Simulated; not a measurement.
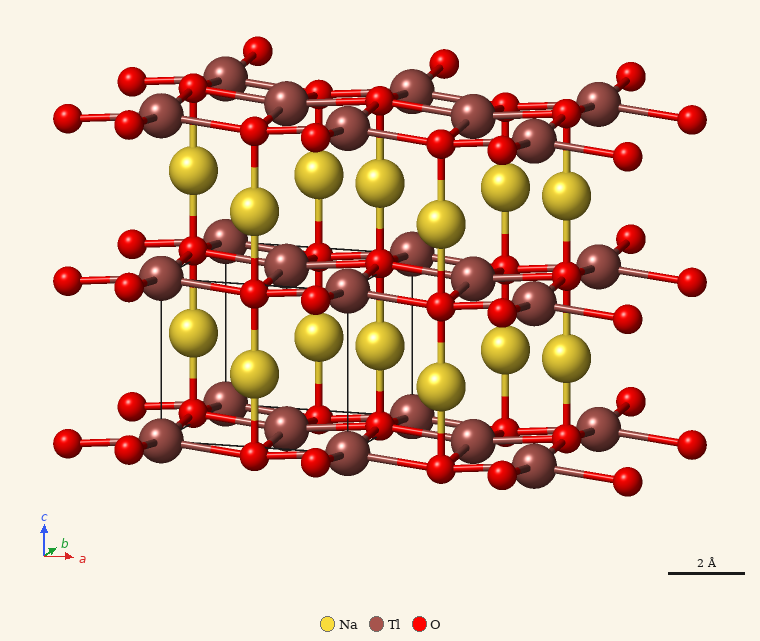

The input geometry (ball-and-stick view of the cell of the calculation, repeated 2 × 1 × 2, seen slightly off an axis; bonded neighbours outside the cell are drawn too). Near neighbours in the crystal (not all of them lie inside the picture): Na has 2 O at 2.17 to 2.23 Å; Tl has 4 O at 2.63 Å; O has 2 Na at 2.17 to 2.23 Å and 4 Tl at 2.63 Å.

## Geometry relaxation, with input and output: NaTlO (part 1 of 2)

NaTlO (P4/nmm, 6 atoms in the cell), computed with DFT, r2SCAN+rVV10, plane waves, PAW, no spin polarisation.

The structure was built on a prototype by a generator; it need not be a known phase. The geometry comes from this level: PBEsol.

The input:
```yaml
crystal:
  lattice:
    - [5.2281430077, 0.0, 0.0]
    - [0.0, 5.2281430077, 0.0]
    - [0.0, 0.0, 4.3920933494]
  atoms:
    - { symbol: Na, position: [0.5, 0.0, 0.449985017] }
    - { symbol: Na, position: [0.0, 0.5, 0.550014983] }
    - { symbol: Tl, position: [0.5, 0.5, 0.0] }
    - { symbol: Tl, position: [0.0, 0.0, 0.0] }
    - { symbol: O, position: [0.5, 0.0, 0.9432252594] }
    - { symbol: O, position: [0.0, 0.5, 0.0567747406] }
kpoints:
  mp_grid: { grid: [4, 4, 6] }
hamiltonian:
  xc: r2scan
  dispersion: rvv10
scf:
  occupations: { method: fermi_dirac, width: 0.03 }
relax:
  f_tol: 0.01
  cell: {}
  max_steps: 120
output:
  write_density: true
  write_potential: true
  elf: true
  volumetric_format: npy
```

Machine: 2 threads of Arm Neoverse V2, 24 GiB of memory available, shared host.

Launched with:
```bash
dft run input.yaml --threads 2 --pin off --max-ram 2211MiB --backend cpu --events-out ev --progress --plain --runs-dir out
```

Log:
```
Engine: dft, aarch64-unknown-linux-gnu
Pseudopotentials: kind: paw
Pseudopotential: Na, paw, valence charge 9, recommended cutoff 500 eV (meta_gga), Na.paw
Pseudopotential: Tl, paw, valence charge 13, recommended cutoff 500 eV (meta_gga), Tl.paw
Pseudopotential: O, paw, valence charge 6, recommended cutoff 500 eV (meta_gga), O.paw
Functional definition: r2SCAN+rVV10
  parameter k0 = 0.174
  parameter k1 = 0.065
  parameter a1 = 4.9479
  exchange = r2scan_x(k0 = k0, k1 = k1, a1 = a1)
  correlation = r2scan_c + rvv10(11.95, 0.0093)
Crystal: 6 atoms, lattice volume = 120.051 Å³
Basis set: ecut = 500 eV, 3077 PW (Γ), exchange–correlation on 180×180×144 points (64 copies of the dense FFT grid, shifted against one another)
Bands: 34, of which v1, the nominal top of the filled ones, is band 28 counted from 1 (27 counted from 0)
Symmetry: 16 space group operations
Space group: P4/nmm (ITA 129), of the structure as read, at distance tolerance 4.9e-5 Å
k-points: 24 of 96
Non-local potential: Na, projectors of the file, l = 0: 3, l = 1: 2, l = 2: 1
Non-local potential: Tl, projectors of the file, l = 0: 2, l = 1: 2, l = 2: 2, l = 3: 1
Non-local potential: O, projectors of the file, l = 0: 2, l = 1: 2, l = 2: 1
PAW form: soft (Blöchl's): semilocal exchange-correlation on the pseudo side does not see the compensation charge
rVV10 density: all electrons in the spheres
PAW frozen core: Na, regenerated for the run's functional (the file was generated under x = pbe(κ = 0.804, μ = 0.2195149727645171), c = pbe(β = 0.06672455060314922))
PAW frozen core: Tl, regenerated for the run's functional (the file was generated under x = pbe(κ = 0.804, μ = 0.2195149727645171), c = pbe(β = 0.06672455060314922))
PAW frozen core: O, regenerated for the run's functional (the file was generated under x = pbe(κ = 0.804, μ = 0.2195149727645171), c = pbe(β = 0.06672455060314922))
PAW one-centre angular grid: Na, 302 points (default); XC on 339 of its mesh's 2595 points in the sphere
PAW one-centre angular grid: Tl, 590 points (default); XC on 160 Gauss nodes
PAW one-centre angular grid: O, 302 points (default); XC on 160 Gauss nodes
Initial density: superposition of atomic densities (neutral atoms: chi_scale 0, normalization atom), corrected by the library's trained network
Initial wavefunctions: pseudopotential atomic-orbital guess
Functional: x = r2scan, c = r2scan + rvv10(b = 11.95, C = 0.0093); τ floored in thin density (d = 2e-4 eV/Å³)
SCF iter   1: F=—  HF=-27022.547470 eV  |F-HF|=—  |Δ(HF+E_count)|=         —  Δρ=9.47e-3  dr2=7.30e-2  dr2_τ=6.47e-2  ethr=1.77e-3  ⟨swp⟩=6.8  Hψ=3297  notcnv=0
preconditioner: auto → LDOS  [metal: Δε(μ)=0.011 eV  Ē_g=16.147 eV  σ=0.030 eV  W_gap=0.09  n_scr=26 (ndim 8)  ℏωp=24.4 eV  f_vac=0.040  D(μ)=1.35/eV (n_scr^D=4)  β→1.0]
SCF iter   2: F=—  HF=-27022.629204 eV  |F-HF|=—  |Δ(HF+E_count)|=   8.17e-2  Δρ=6.12e-3  dr2=3.99e-2  dr2_τ=4.24e-3  ethr=1.30e-4  ⟨swp⟩=3.0  Hψ=1903  notcnv=0  defer=24
SCF iter   3: F=—  HF=-27022.610000 eV  |F-HF|=—  |Δ(HF+E_count)|=   1.92e-2  Δρ=8.49e-4  dr2=5.34e-4  dr2_τ=2.03e-4  ethr=7.13e-5  ⟨swp⟩=2.8  Hψ=1581  notcnv=0  defer=24
SCF iter   4: F=—  HF=-27022.610150 eV  |F-HF|=—  |Δ(HF+E_count)|=   1.50e-4  Δρ=1.79e-4  dr2=4.54e-5  dr2_τ=5.03e-6  ethr=9.53e-7  ⟨swp⟩=2.0  Hψ=1223  notcnv=0  defer=24
SCF iter   5: F=—  HF=-27022.610162 eV  |F-HF|=—  |Δ(HF+E_count)|=   1.26e-5  Δρ=1.07e-4  dr2=1.67e-5  dr2_τ=5.65e-7  ethr=8.11e-8  ⟨swp⟩=2.0  Hψ=1455  notcnv=0  defer=24
SCF iter   6: F=—  HF=-27022.610168 eV  |F-HF|=—  |Δ(HF+E_count)|=   5.77e-6  Δρ=2.19e-5  dr2=9.49e-7  dr2_τ=2.20e-8  ethr=2.98e-8  ⟨swp⟩=2.0  Hψ=1388  notcnv=0  defer=24
SCF iter   7: F=-27022.610169 eV  HF=-27022.610169 eV  |F-HF|=6.82e-8  |Δ(HF+E_count)|=   1.19e-6  Δρ=5.41e-6  dr2=4.53e-8  dr2_τ=1.92e-9  ethr=1.79e-10  ⟨swp⟩=6.0  Hψ=5222  notcnv=0
SCF 1 converged in 7 iterations: F = -27022.610169 eV  dr2 = 4.53e-8
  greatest PAW one-centre occupation: 1.000 electrons in one spin orbital (limit 2), on the Na atom at site 1 (counted from 0), in its partial waves of l = 0
relax step   1: F+E_penalty+E_count = -27022.61016946 eV  Δ(F+E_penalty+E_count) = +0.000e0 eV  max|allowed force component| = 4.490e-2 eV/Å  Δτ_max = 0.0000 Å  P = -0.456 GPa  Ω = 120.051 Å³  (7 SCF iters, dr2 threshold 1.00e-7 eV, accepted)
Crystal: 6 atoms, lattice volume = 118.671 Å³
Basis set: ecut = 500 eV, 3011 PW (Γ), exchange–correlation on 180×180×144 points (64 copies of the dense FFT grid, shifted against one another)
rVV10 density: all electrons in the spheres
Initial density: handed on by an earlier stage of this run
Initial wavefunctions: those handed on with the density
iter 1 solved again at ethr=5.88e-5 eV; its pass at ethr=3.10e-3 eV (dr2=3.29e-2 eV) is discarded
SCF iter   1: F=—  HF=-27022.536260 eV  |F-HF|=—  |Δ(HF+E_count)|=         —  Δρ=8.01e-3  dr2=3.25e-2  dr2_τ=3.56e-1  ethr=5.88e-5  ⟨swp⟩=1.2  Hψ=3666  notcnv=0
preconditioner: auto → Kerker (q_TF=auto, 2.407 Å⁻¹)  [metal: Δε(μ)=0.052 eV  Ē_g=16.049 eV  σ=0.030 eV  W_gap=0.40  n_scr=26 (ndim 8)  ℏωp=24.6 eV  f_vac=0.043  D(μ)=0.94/eV (n_scr^D=0)]
SCF iter   2: F=—  HF=-27022.616216 eV  |F-HF|=—  |Δ(HF+E_count)|=   8.00e-2  Δρ=3.82e-3  dr2=8.15e-3  dr2_τ=1.02e-3  ethr=5.80e-5  ⟨swp⟩=2.7  Hψ=1674  notcnv=0
preconditioner: auto → Resta (q_TF=auto, 2.407 Å⁻¹)  ε∞=3.3  [insulator: Δε(μ)=0.071 eV  Ē_g=16.037 eV  σ=0.030 eV  W_gap=0.51  n_scr=26 (ndim 8)  ℏωp=24.6 eV  f_vac=0.043  D(μ)=0.83/eV (n_scr^D=0)  ε∞_Penn≈3.3]
SCF iter   3: F=—  HF=-27022.614750 eV  |F-HF|=—  |Δ(HF+E_count)|=   1.47e-3  Δρ=1.03e-3  dr2=1.14e-3  dr2_τ=1.47e-4  ethr=1.46e-5  ⟨swp⟩=2.0  Hψ=1474  notcnv=0
SCF iter   4: F=—  HF=-27022.614835 eV  |F-HF|=—  |Δ(HF+E_count)|=   8.52e-5  Δρ=6.18e-4  dr2=4.04e-4  dr2_τ=5.29e-5  ethr=2.04e-6  ⟨swp⟩=2.0  Hψ=1297  notcnv=0
SCF iter   5: F=—  HF=-27022.614813 eV  |F-HF|=—  |Δ(HF+E_count)|=   2.22e-5  Δρ=2.06e-4  dr2=3.71e-5  dr2_τ=2.23e-6  ethr=7.21e-7  ⟨swp⟩=2.0  Hψ=913  notcnv=0
SCF iter   6: F=—  HF=-27022.614827 eV  |F-HF|=—  |Δ(HF+E_count)|=   1.39e-5  Δρ=4.15e-5  dr2=1.98e-6  dr2_τ=9.78e-8  ethr=6.62e-8  ⟨swp⟩=2.0  Hψ=982  notcnv=0
SCF iter   7: F=-27022.614828 eV  HF=-27022.614828 eV  |F-HF|=1.36e-8  |Δ(HF+E_count)|=   1.33e-6  Δρ=9.65e-6  dr2=1.31e-7  dr2_τ=1.03e-8  ethr=1.07e-9  ⟨swp⟩=8.0  Hψ=5881  notcnv=0
SCF 2 converged in 7 iterations: F = -27022.614828 eV  dr2 = 1.31e-7
relax step   2: F+E_penalty+E_count = -27022.61482796 eV  Δ(F+E_penalty+E_count) = -4.659e-3 eV  max|allowed force component| = 6.659e-2 eV/Å  Δτ_max = 0.0582 Å  P = +0.073 GPa  Ω = 118.671 Å³  energy of the carried Pulay correction = +1.972e-4 eV  (7 SCF iters, dr2 threshold 6.00e-7 eV, accepted)
Crystal: 6 atoms, lattice volume = 118.868 Å³
rVV10 density: all electrons in the spheres
iter 1 solved again at ethr=1.88e-6 eV; its pass at ethr=3.10e-3 eV (dr2=1.05e-3 eV) is discarded
SCF iter   1: F=—  HF=-27022.614610 eV  |F-HF|=—  |Δ(HF+E_count)|=         —  Δρ=1.31e-3  dr2=1.00e-3  dr2_τ=9.84e-3  ethr=1.88e-6  ⟨swp⟩=2.1  Hψ=3524  notcnv=0
preconditioner: auto → Resta (q_TF=auto, 2.407 Å⁻¹)  ε∞=3.4  [insulator: Δε(μ)=0.079 eV  Ē_g=16.020 eV  σ=0.030 eV  W_gap=0.55  n_scr=26 (ndim 8)  ℏωp=24.6 eV  f_vac=0.043  D(μ)=0.79/eV (n_scr^D=0)  ε∞_Penn≈3.4]
SCF iter   2: F=—  HF=-27022.615600 eV  |F-HF|=—  |Δ(HF+E_count)|=   9.90e-4  Δρ=6.07e-4  dr2=2.15e-4  dr2_τ=3.32e-5  ethr=1.79e-6  ⟨swp⟩=2.0  Hψ=1628  notcnv=0
SCF iter   3: F=—  HF=-27022.615564 eV  |F-HF|=—  |Δ(HF+E_count)|=   3.58e-5  Δρ=3.40e-4  dr2=1.40e-4  dr2_τ=1.74e-5  ethr=3.83e-7  ⟨swp⟩=2.0  Hψ=1295  notcnv=0
SCF iter   4: F=—  HF=-27022.615549 eV  |F-HF|=—  |Δ(HF+E_count)|=   1.51e-5  Δρ=6.74e-5  dr2=4.58e-6  dr2_τ=2.72e-7  ethr=2.50e-7  ⟨swp⟩=2.0  Hψ=935  notcnv=0
SCF iter   5: F=—  HF=-27022.615553 eV  |F-HF|=—  |Δ(HF+E_count)|=   4.19e-6  Δρ=1.84e-5  dr2=6.22e-7  dr2_τ=2.10e-8  ethr=8.18e-9  ⟨swp⟩=2.0  Hψ=1295  notcnv=0
SCF iter   6: F=-27022.615553 eV  HF=-27022.615553 eV  |F-HF|=2.78e-8  |Δ(HF+E_count)|=   3.28e-7  Δρ=5.32e-6  dr2=3.38e-8  dr2_τ=1.11e-9  ethr=4.95e-10  ⟨swp⟩=8.0  Hψ=5095  notcnv=0
SCF 3 converged in 6 iterations: F = -27022.615553 eV  dr2 = 3.38e-8
relax step   3: F+E_penalty+E_count = -27022.61555316 eV  Δ(F+E_penalty+E_count) = -7.252e-4 eV  max|allowed force component| = 3.643e-2 eV/Å  Δτ_max = 0.0105 Å  P = +0.024 GPa  Ω = 118.868 Å³  energy of the carried Pulay correction = +1.690e-4 eV  (6 SCF iters, dr2 threshold 2.77e-7 eV, accepted)
Crystal: 6 atoms, lattice volume = 118.942 Å³
Basis set: ecut = 500 eV, 3027 PW (Γ), exchange–correlation on 180×180×144 points (64 copies of the dense FFT grid, shifted against one another)
rVV10 density: all electrons in the spheres
iter 1 solved again at ethr=1.39e-6 eV; its pass at ethr=3.10e-3 eV (dr2=7.76e-4 eV) is discarded
SCF iter   1: F=—  HF=-27022.615474 eV  |F-HF|=—  |Δ(HF+E_count)|=         —  Δρ=1.19e-3  dr2=7.37e-4  dr2_τ=8.57e-3  ethr=1.39e-6  ⟨swp⟩=2.4  Hψ=3367  notcnv=0
preconditioner: auto → Resta (q_TF=auto, 2.406 Å⁻¹)  ε∞=3.4  [insulator: Δε(μ)=0.089 eV  Ē_g=16.015 eV  σ=0.030 eV  W_gap=0.59  n_scr=26 (ndim 8)  ℏωp=24.6 eV  f_vac=0.044  D(μ)=0.75/eV (n_scr^D=0)  ε∞_Penn≈3.4]
SCF iter   2: F=—  HF=-27022.615764 eV  |F-HF|=—  |Δ(HF+E_count)|=   2.91e-4  Δρ=4.93e-4  dr2=1.20e-4  dr2_τ=1.69e-5  ethr=1.32e-6  ⟨swp⟩=2.0  Hψ=1626  notcnv=0
SCF iter   3: F=—  HF=-27022.615772 eV  |F-HF|=—  |Δ(HF+E_count)|=   7.42e-6  Δρ=2.46e-4  dr2=7.40e-5  dr2_τ=9.01e-6  ethr=2.15e-7  ⟨swp⟩=2.0  Hψ=1295  notcnv=0
SCF iter   4: F=—  HF=-27022.615727 eV  |F-HF|=—  |Δ(HF+E_count)|=   4.50e-5  Δρ=6.55e-5  dr2=2.92e-6  dr2_τ=3.02e-7  ethr=1.32e-7  ⟨swp⟩=2.0  Hψ=959  notcnv=0
SCF iter   5: F=—  HF=-27022.615730 eV  |F-HF|=—  |Δ(HF+E_count)|=   3.57e-6  Δρ=1.65e-5  dr2=4.41e-7  dr2_τ=1.95e-8  ethr=5.21e-9  ⟨swp⟩=2.0  Hψ=1295  notcnv=0
SCF iter   6: F=-27022.615731 eV  HF=-27022.615731 eV  |F-HF|=1.81e-8  |Δ(HF+E_count)|=   2.09e-7  Δρ=4.32e-6  dr2=2.20e-8  dr2_τ=1.07e-9  ethr=1.48e-10  ⟨swp⟩=8.0  Hψ=4983  notcnv=0
SCF 4 converged in 6 iterations: F = -27022.615731 eV  dr2 = 2.20e-8
  Residual-converged pass: ⟨swp⟩=1.1  Hψ=914  notcnv=0  max |occ|·‖R‖ = 7.0e-9 eV (tolerance 1.0e-8 eV)  dr2=2.20e-8  dr2_τ=1.07e-9  dr2_onsite=1.12e-9  max |Δocc| = 3.3e-10
relax step   4: F+E_penalty+E_count = -27022.61573055 eV  Δ(F+E_penalty+E_count) = -1.774e-4 eV  max|allowed force component| = 4.244e-3 eV/Å  Δτ_max = 0.0101 Å  P = +0.011 GPa  Ω = 118.942 Å³  energy of the carried Pulay correction = +1.584e-4 eV  (6 SCF iters, dr2 threshold 8.30e-8 eV, accepted)
rVV10 density: all electrons in the spheres
Initial wavefunctions: pseudopotential atomic-orbital guess (no wavefunctions were taken with the density)
iter 1 solved again at ethr=1.84e-8 eV; its pass at ethr=3.10e-3 eV (dr2=1.03e-5 eV) is discarded
SCF iter   1: F=—  HF=-27022.615576 eV  |F-HF|=—  |Δ(HF+E_count)|=         —  Δρ=1.79e-5  dr2=5.00e-8  dr2_τ=1.10e-7  ethr=1.84e-8  ⟨swp⟩=3.1  Hψ=5514  notcnv=0
preconditioner: auto → Resta (q_TF=auto, 2.406 Å⁻¹)  ε∞=3.4  [insulator: Δε(μ)=0.091 eV  Ē_g=16.015 eV  σ=0.030 eV  W_gap=0.60  n_scr=26 (ndim 8)  ℏωp=24.6 eV  f_vac=0.044  D(μ)=0.74/eV (n_scr^D=0)  ε∞_Penn≈3.4]
SCF iter   2: F=—  HF=-27022.615570 eV  |F-HF|=—  |Δ(HF+E_count)|=   5.84e-6  Δρ=9.39e-6  dr2=1.84e-8  dr2_τ=3.22e-8  ethr=8.92e-11  ⟨swp⟩=2.0  Hψ=1444  notcnv=0
SCF iter   3: F=—  HF=-27022.615570 eV  |F-HF|=—  |Δ(HF+E_count)|=   8.63e-8  Δρ=4.26e-6  dr2=1.84e-8  dr2_τ=3.44e-9  ethr=3.28e-11  ⟨swp⟩=2.0  Hψ=1298  notcnv=0
SCF iter   4: F=—  HF=-27022.615570 eV  |F-HF|=—  |Δ(HF+E_count)|=   4.70e-9  Δρ=8.10e-7  dr2=8.66e-10  dr2_τ=2.04e-10  ethr=3.28e-11  ⟨swp⟩=2.0  Hψ=995  notcnv=0
SCF iter   5: F=-27022.615570 eV  HF=-27022.615570 eV  |F-HF|=5.82e-11  |Δ(HF+E_count)|=   1.29e-9  Δρ=2.10e-7  dr2=1.89e-11  dr2_τ=1.06e-11  ethr=1.00e-12  ⟨swp⟩=4.2  Hψ=4205  notcnv=0
SCF 5 converged in 5 iterations: F = -27022.615570 eV  dr2 = 1.89e-11
relax step   5: F+E_penalty+E_count = -27022.61556999 eV  Δ(F+E_penalty+E_count) = +1.606e-4 eV  max|allowed force component| = 4.377e-3 eV/Å  Δτ_max = 0.0000 Å  P = +0.012 GPa  Ω = 118.942 Å³  stress off target by 3.87e-2 GPa  SCF on the basis re-selected at this cell (its energy is not comparable with the rows above)  (5 SCF iters)
```

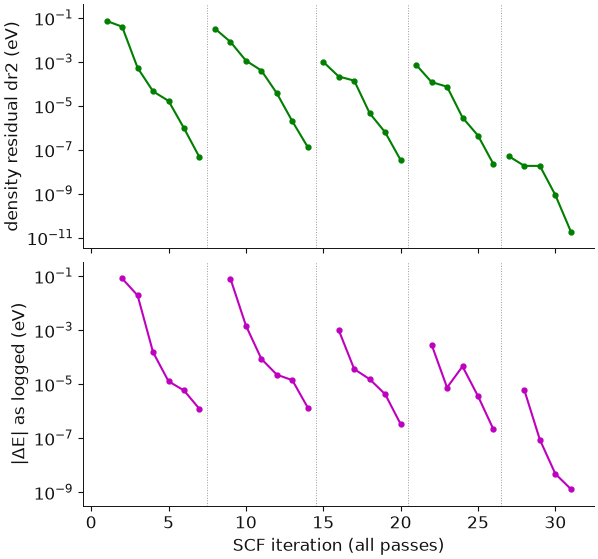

Convergence of the self-consistent field: density residual dr2 and size of the energy change against the SCF iteration. The dotted lines part the SCF passes of the relaxation: geometry steps, rejected trials and re-solves on a re-selected basis. The 5 passes take 5 to 7 iterations each, 31 in all.

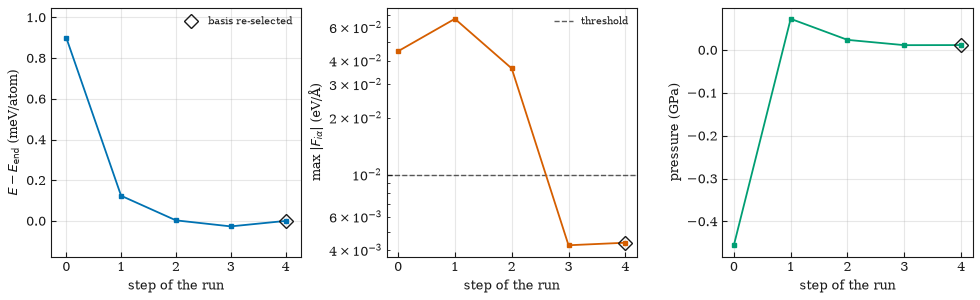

Progress of the relaxation, step by step (the first geometry is step 0 here and step 1 in the log).

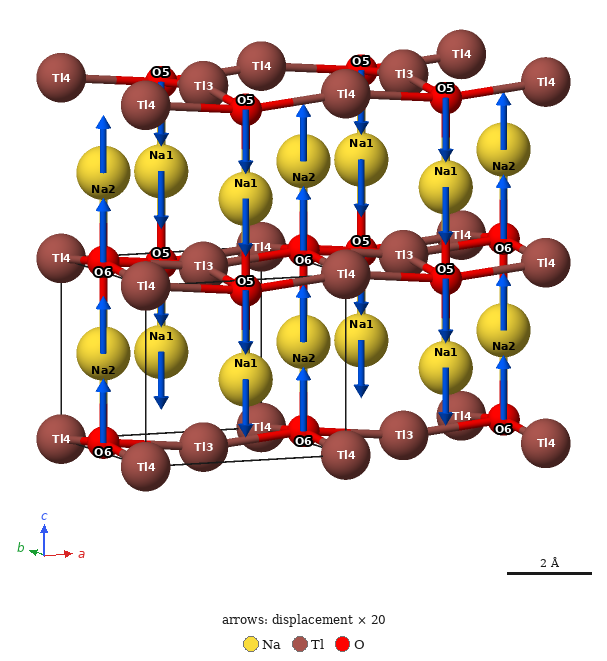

The starting structure with the displacements (without the part carried along by the change of the cell) as blue arrows, magnified 20 times (ball-and-stick view of the cell of the calculation, repeated 2 × 1 × 2, seen slightly off an axis). The largest moves relative to the cell, 0.078 Å, are those of O5 and O6. Largest moves by element: O 0.078 Å, Na 0.070 Å. Tl stays in place. The volume changes by −0.9 %, with a = b 5.228 → 5.216 Å (−0.2 %), c 4.392 → 4.372 Å (−0.5 %). Among the contacts that change: Na1–O5 2.166 → 2.149 Å. Among the angles that change: O5–Tl3–O5 169.1° → 165.7°, Tl3–O6–Tl3 169.1° → 165.7°. The space group stays P4/nmm (No. 129). After 3 geometry steps the energy has fallen by 0.9 meV per atom. Largest force component: 0.045 eV/Å at the start, 0.0044 eV/Å at the end. The pressure goes from −0.46 to 0.01 GPa. A last SCF at the same geometry on a re-selected plane-wave basis shifts the energy by +0.0 meV per atom. (Atoms are counted from 1 in the order of the input.)

Time and hardware: the r2SCAN+rVV10 relaxation behind this (6 atoms in its input) took 38 s of wall time on 2 threads of Arm Neoverse V2. The machine was shared, so the time is rough. The program was a development build.
